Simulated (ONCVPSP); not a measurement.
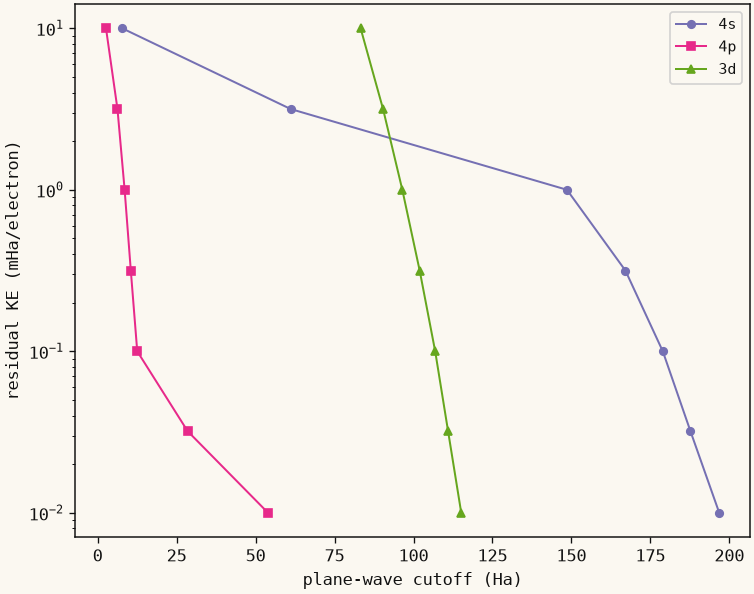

**Figure 1.** Residual kinetic energy of the pseudo-waves (the first of each channel, and further valence shells) beyond the plane-wave cutoff, as the generator prints it.

- Hardest wave at 1 mHa per electron: 4s, with rc = 1.30 bohr and qcut = 5.2 1/bohr. The optimisation minimises, but can't always remove, the kinetic energy above qcut²/2 = 13.5 Ha, and a larger rc would as a rule soften the wave at some cost in transferability.
- Cutoffs for 1 mHa per electron: 4s: 149 Ha; 3d: 96 Ha; 4p: 8.5 Ha.
- Cutoffs for the occupied states: 149 Ha for 1 mHa and 179 Ha for 0.1 mHa per electron. The first is set by 4s. The potential isn't sound: its ghost test gives GHOST(-) flagged for s at -152.6 eV; GHOST(+) flagged for p at 57.0 eV (flags above 300 eV left out).

# As: pseudopotential generation

Arsenic (As, Z = 33), core [Ar], reference valence 3d10 4s1 4p4, valence charge 15. Computed at this level: ONCV potential, Wu-Cohen, scalar-relativistic, made with ONCVPSP 4.0.1.

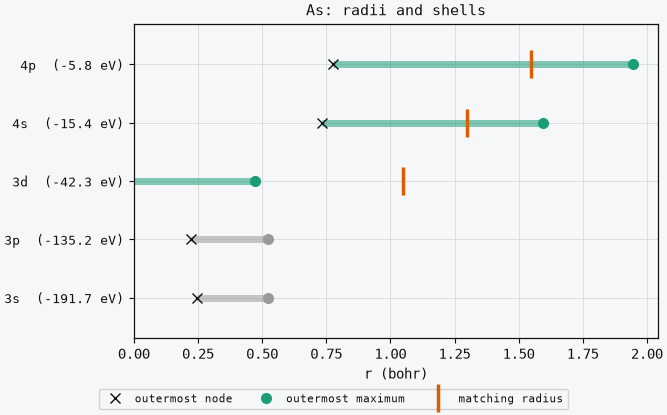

**Figure 2.** Outer shells of the all-electron reference atom: each bar runs from the outermost node (or the nucleus) to the outermost maximum of u(r); the tick is the radius chosen for the pseudo-wave. Shells without a tick have no pseudo-wave of their own. Levels, nodes and maxima are from ld1.x, scalar-relativistic.

- Radii against the shells: 3d: 1.05 bohr, outside the maximum; 4s: 1.30 bohr, between node and maximum; 4p: 1.55 bohr, between node and maximum.

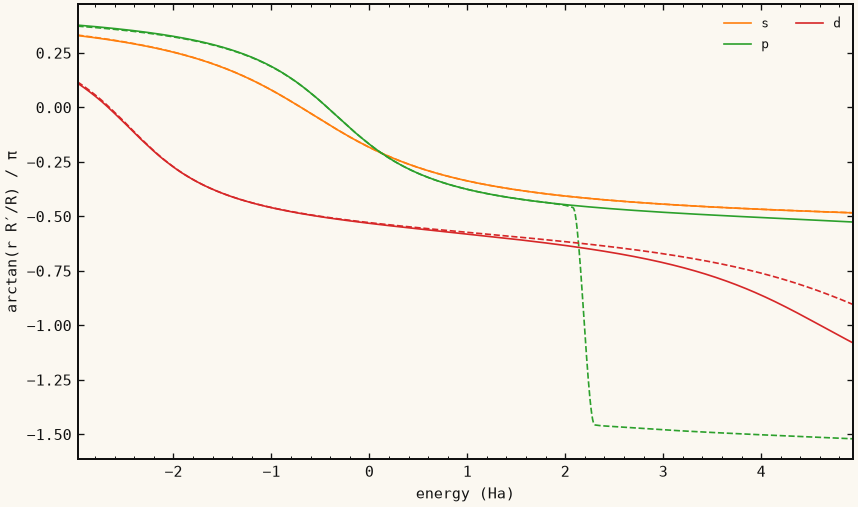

**Figure 3.** Unwrapped phase arctan(r R′/R) in units of π against energy, all-electron (solid) and pseudo (dashed); the pseudo phase is matched to the all-electron one at the reference energy. Here R(r) is the radial function. A near-vertical step is a level narrower than the spacing of the points behind the curves. Not drawn: f: not judged.

- Ghost states: Going away from the reference energies, the phases part by more than π/2 in: p at about 2.2 Ha (above its reference energy, pseudo phase lower, at the flagged ghost). Such a step is either a state that only one of the two atoms has or an ordinary level shifted in energy. The separate test gives: GHOST(-) flagged for s at -152.6 eV; GHOST(+) flagged for p at 57.0 eV (flags above 300 eV left out). The bound ghosts lie below the range of the plot.
- Range over which the phases agree within 0.05 rad: s: over the whole range drawn; p: up to about 2.1 Ha; d: up to about 1.9 Ha.

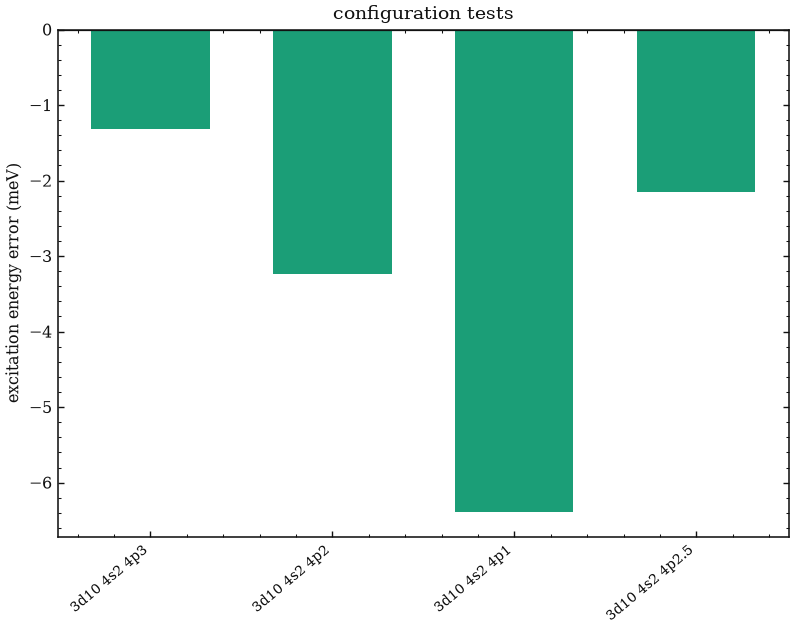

**Figure 4.** Errors, all-electron minus pseudo, of the energies of valence configurations relative to the unpolarised reference 3d10 4s1 4p4.

- Worst configuration: 3d10 4s2 4p1 (charge +2): the error is -6.4 meV on an all-electron energy of +17.69 eV relative to the reference, or 0.036 %.
- Errors in meV: 3d10 4s2 4p3: -1.3; 3d10 4s2 4p2: -3.2; 3d10 4s2 4p1: -6.4; 3d10 4s2 4p2.5: -2.1.
- Configurations within 10 meV and within 50 meV: 4 and 4 of 4.

These pictures come from the run below.

Input:
```
# ATOM AND REFERENCE CONFIGURATION
# atsym  z   nc   nv     iexc    psfile
  As 33.00    5    3  -118130      upf
#
#   n    l    f
    1    0    2.00
    2    0    2.00
    2    1    6.00
    3    0    2.00
    3    1    6.00
    3    2   10.00
    4    0    1.00
    4    1    4.00
#
# PSEUDOPOTENTIAL AND OPTIMIZATION
# lmax
    2
#
#   l,   rc,      ep,       ncon, nbas, qcut
    0    1.30    0.00    5   10    5.20
    1    1.55    0.00    4    8    4.70
    2    1.05    0.00    4    9   15.50
#
# LOCAL POTENTIAL
# lloc, lpopt,  rc(5),   dvloc0
    4    5    0.70    2.00
#
# VANDERBILT-KLEINMAN-BYLANDER PROJECTORs
# l, nproj, debl
    0    2    2.60
    1    2    1.80
    2    1    1.80
#
# MODEL CORE CHARGE
# icmod, fcfact, rcfact
    1    0.60    0.00
#
# LOG DERIVATIVE ANALYSIS
# epsh1, epsh2, depsh
   -3.00    5.00    0.02
#
# OUTPUT GRID
# rlmax, drl
    6.00    0.01
#
# TEST CONFIGURATIONS
# ncnf
    4
# nvcnf
#   n    l    f
    3
    3    2   10.00
    4    0    2.00
    4    1    3.00
#
    3
    3    2   10.00
    4    0    2.00
    4    1    2.00
#
    3
    3    2   10.00
    4    0    2.00
    4    1    1.00
#
    3
    3    2   10.00
    4    0    2.00
    4    1    2.50
#
```

Launched with:
```bash
oncvpsp.x < As.dat > As.out
```

The program's output (extracts):
```
ONCVPSP  (Optimized Norm-Conservinng Vanderbilt PSeudopotential)
scalar-relativistic version 4.0.1

#   n    l    f        energy (Ha)
    1    0    2.00    -4.3064886E+02
    2    0    2.00    -5.4680209E+01
    2    1    6.00    -4.7972120E+01
    3    0    2.00    -7.0446209E+00
    3    1    6.00    -4.9695719E+00
    3    2   10.00    -1.5539734E+00
    4    0    1.00    -5.6624570E-01
    4    1    4.00    -2.1471140E-01

Reference configufation results
  iterations    23
  all-electron total energy (Ha)   -2.25996014D+03

Begin loop to  construct optimized pseudo wave functions
and semi-local pseudopoentials for all angular momenta

   Wellstate for l =  0  n =  6
     eigenvalue =   2.0338
     asymptotic potential =   2.5338
     half-point radius =  3.7029

Calculating optimized projector #   1

 for l=   0

    Fraction of norm inside rc  0.177337
    Optimizing pswf for qcut=   5.19 a_B^-1,  ecut=  13.45 Ha
    Residual kinetic energy error=  7.77D-03 Ha

    Energy error per electron        Cutoff
         Ha          eV             Ha
         0.01000     0.27211        7.75
         0.00100     0.02721      148.58
         0.00010     0.00272      178.92
         0.00001     0.00027      196.79

Calculating optimized projector #   2

 for l=   0

    Fraction of norm inside rc  0.071976
    Optimizing pswf for qcut=   5.19 a_B^-1,  ecut=  13.45 Ha
    Residual kinetic energy error=  1.67D-03 Ha

    Energy error per electron        Cutoff
         Ha          eV             Ha
         0.01000     0.27211       10.00
         0.00100     0.02721       14.94
         0.00010     0.00272      198.47
         0.00001     0.00027      230.63

   Wellstate for l =  1  n =  5
     eigenvalue =   1.5853
     asymptotic potential =   2.0853
     half-point radius =  2.8826

Calculating optimized projector #   1

 for l=   1

    Fraction of norm inside rc  0.166558
    Optimizing pswf for qcut=   4.71 a_B^-1,  ecut=  11.10 Ha
    Residual kinetic energy error=  1.97D-04 Ha

    Energy error per electron        Cutoff
         Ha          eV             Ha
         0.01000     0.27211        2.63
         0.00100     0.02721        8.53
         0.00010     0.00272       12.52
         0.00001     0.00027       53.92

Calculating optimized projector #   2

 for l=   1

    Fraction of norm inside rc  0.192574
    Optimizing pswf for qcut=   4.71 a_B^-1,  ecut=  11.10 Ha
    Residual kinetic energy error=  9.51D-03 Ha

    Energy error per electron        Cutoff
         Ha          eV             Ha
         0.01000     0.27211       10.35
         0.00100     0.02721       95.54
         0.00010     0.00272      114.50
         0.00001     0.00027      147.54

Calculating optimized projector #   1

 for l=   2

    Fraction of norm inside rc  0.869907
    Optimizing pswf for qcut=  15.49 a_B^-1,  ecut= 119.98 Ha
    Residual kinetic energy error=  3.16D-06 Ha

    Energy error per electron        Cutoff
         Ha          eV             Ha
         0.01000     0.27211       83.25
         0.00100     0.02721       96.45
         0.00010     0.00272      106.86
         0.00001     0.00027      115.11

Construct Vanderbilt / Kleinmman-Bylander projectors

B matrix Hermiticity error, ll=   0
   1   2   -1.5769E-04

  Orthonormal projector coefficients  3.5827E+01  8.8022E+00

B matrix Hermiticity error, ll=   1
   1   2    1.1305E-04

  Orthonormal projector coefficients  1.4797E+01  3.2573E+00

Model core correction analysis
  based on d2Exc/dn_idn_j

d2excae - all-electron derivatives

   -3.554264D-02   -5.288606D-03   -2.532664D-03
   -5.727852D-03   -1.056238D-02   -5.025555D-03
   -2.862941D-03   -5.517684D-03   -2.682063D-03

d2excps - pseudofunction derivatives with no core correction

   -5.669905D-02   -6.104337D-03   -2.626356D-03
   -6.554267D-03   -1.154346D-02   -5.601708D-03
   -2.964684D-03   -6.105778D-03   -2.990720D-03

rms 2nd derivative error    7.076541E-03

Polynomial model core charge

d2excps - pseudofunction derivatives with core correction

   -3.957628D-02   -4.978697D-03   -2.179906D-03
   -5.417939D-03   -1.057370D-02   -5.139139D-03
   -2.510197D-03   -5.631209D-03   -2.760310D-03

rms 2nd derivative error    1.363950E-03

Pseudoatom total energy -108.963563

Diagnostic tests using Vanderbilt-Kleinman-Bylander pseudopotentials
  1 or more projectors used as specified by nproj input data

   l    rcore       rmatch      e in        delta e   norm test  slope test

   0   1.3002338   1.3397117  -0.5662457   0.0000021   1.0000570   1.0000426
run_diag: lschvkbbe ERROR   2   1   0  60  2.03375430E+00  1.78037887E+00
   0   1.3002338   1.3397117   2.0337543  -0.2533754   0.0571262   0.0698820

   1   1.5558255   1.6030637  -0.2147114   0.0000028   1.0000260   1.0000175
   1   1.5558255   1.6030637   1.5852886   0.0000134   1.0004100   1.0004100

   2   1.0546106   1.0866308  -1.5539734  -0.0000159   0.9999884   1.0000207

 Testing for bound ghosts
   n   l    E NL Schr. Eq   E Basis Diag.   E Cutoff

       0                       -5.609013    262.92  WARNING - GHOST(-)
   1   0       -0.566244       -0.537067    262.92

   2   1       -0.214709       -0.182680    123.96

   3   2       -1.553989       -1.553421    310.41

 Testing for highly-localized positive-energy ghosts
       l    <radius>/rc     E Basis Diag.   E Cutoff

       0        0.605103       25.808470    262.92  WARNING - GHOST(+)

       1        0.394037        2.092895    123.96  WARNING - GHOST(+)

Test configuration 0

   n   l     f        eae           eps        diff
   1   0  2.0000 -430.64886071
   2   0  2.0000  -54.68020899
   2   1  6.0000  -47.97211963
   3   0  2.0000   -7.04462091
   3   1  6.0000   -4.96957194
   3   2 10.0000   -1.55397338   -1.55398928   -1.59D-05
   4   0  1.0000   -0.56624570   -0.56624358    2.12D-06
   4   1  4.0000   -0.21471140   -0.21470857    2.82D-06

    Total energies and differences
      AE_ref= -2.25996014D+03  AE_tst= -2.25996014D+03  dif=  0.00D+00
      PS_ref= -1.08963563D+02  PS_tst= -1.08963563D+02  dif=  5.68D-14
      PSP excitation error= -5.68D-14

Test configuration 1

   n   l     f        eae           eps        diff
   1   0  2.0000 -430.58555375
   2   0  2.0000  -54.61896452
   2   1  6.0000  -47.91100275
   3   0  2.0000   -6.98209359
   3   1  6.0000   -4.90731521
   3   2 10.0000   -1.49325748   -1.49163705    1.62D-03
   4   0  2.0000   -0.53382813   -0.53370611    1.22D-04
   4   1  3.0000   -0.19092244   -0.19094652   -2.41D-05

    Total energies and differences
      AE_ref= -2.25996014D+03  AE_tst= -2.26030740D+03  dif= -3.47D-01
      PS_ref= -1.08963563D+02  PS_tst= -1.09310774D+02  dif= -3.47D-01
      PSP excitation error= -4.86D-05

Test configuration 2

   n   l     f        eae           eps        diff
   1   0  2.0000 -430.94997081
   2   0  2.0000  -54.98044706
   2   1  6.0000  -48.27287631
   3   0  2.0000   -7.34247870
   3   1  6.0000   -5.26765453
   3   2 10.0000   -1.85285163   -1.84920960    3.64D-03
   4   0  2.0000   -0.86111316   -0.86095209    1.61D-04
   4   1  2.0000   -0.49164167   -0.49165934   -1.77D-05

    Total energies and differences
      AE_ref= -2.25996014D+03  AE_tst= -2.25997047D+03  dif= -1.03D-02
      PS_ref= -1.08963563D+02  PS_tst= -1.08973771D+02  dif= -1.02D-02
      PSP excitation error= -1.19D-04

Test configuration 3

   n   l     f        eae           eps        diff
   1   0  2.0000 -431.38568706
   2   0  2.0000  -55.40992300
   2   1  6.0000  -48.70314739
   3   0  2.0000   -7.76941945
   3   1  6.0000   -5.69444305
   3   2 10.0000   -2.27801587   -2.27076109    7.25D-03
   4   0  2.0000   -1.23368302   -1.23350812    1.75D-04
   4   1  1.0000   -0.83581397   -0.83584397   -3.00D-05

    Total energies and differences
      AE_ref= -2.25996014D+03  AE_tst= -2.25930987D+03  dif=  6.50D-01
      PS_ref= -1.08963563D+02  PS_tst= -1.08313056D+02  dif=  6.51D-01
      PSP excitation error= -2.35D-04

Test configuration 4

   n   l     f        eae           eps        diff
   1   0  2.0000 -430.75778076
   2   0  2.0000  -54.79009723
   2   1  6.0000  -48.08228501
   3   0  2.0000   -7.15283185
   3   1  6.0000   -5.07804147
   3   2 10.0000   -1.66371050   -1.66127276    2.44D-03
   4   0  2.0000   -0.69068838   -0.69054683    1.42D-04
   4   1  2.5000   -0.33484054   -0.33486157   -2.10D-05

    Total energies and differences
      AE_ref= -2.25996014D+03  AE_tst= -2.26017657D+03  dif= -2.16D-01
      PS_ref= -1.08963563D+02  PS_tst= -1.09179915D+02  dif= -2.16D-01
      PSP excitation error= -7.90D-05
```

Results in brief:

- outcome: generated, with a ghost state
- cutoffs needed: 149 Ha and 179 Ha (the cutoffs at which the residual kinetic energy of the hardest occupied pseudo-wave falls to 1 and 0.1 mHa per electron)
- ghost test: GHOST(-) flagged for s at -152.6 eV; GHOST(+) flagged for p at 57.0 eV (flags above 300 eV left out)
- largest excitation error: -6.4 meV (all-electron minus pseudo) for 3d10 4s2 4p1, out of 4 test configurations
- rms error of d²Exc/dni dnj: 7.08 mHa without and 1.36 mHa with the model core
- range over which the phases arctan(r R′/R) at the test radius agree within 0.05 rad (a looser test near the poles than one of phase shifts): s: over the whole range computed; p: up to about 2.1 Ha; d: up to about 1.9 Ha; f: not judged, local potential alone
- hardware: 1 CPU thread, shared host
- wall time: 4 s

Remarks:

The potential has a bound ghost state, so it can't be used as it stands. The scattering phases part by more than π/2 and stay apart in p from about 2.2 Ha: a level there is either far displaced or one that only the pseudo-atom has.
